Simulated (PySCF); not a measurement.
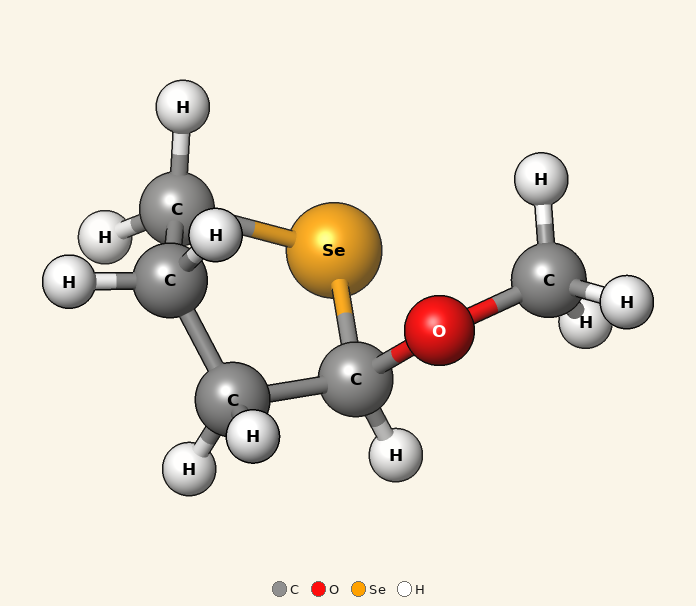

Geometry: a frame of a GFN2-xTB molecular-dynamics simulation, not a minimum. Level of theory: PBE0/pcSseg-1, gas phase (PySCF 2.14.0).

Computed properties:

The species is C5H10OSe (`CO[C@H]1CCC[Se]1`).
- dipole moment: 0.76 D
- HOMO energy (Kohn–Sham orbital): −6.01 eV
- LUMO energy (Kohn–Sham orbital): 0.41 eV
- HOMO–LUMO gap: 6.41 eV

The PBE0/pcSseg-1 NMR shielding run behind this (17 atoms in its input) took 88 s of wall time on one thread (processor not recorded).
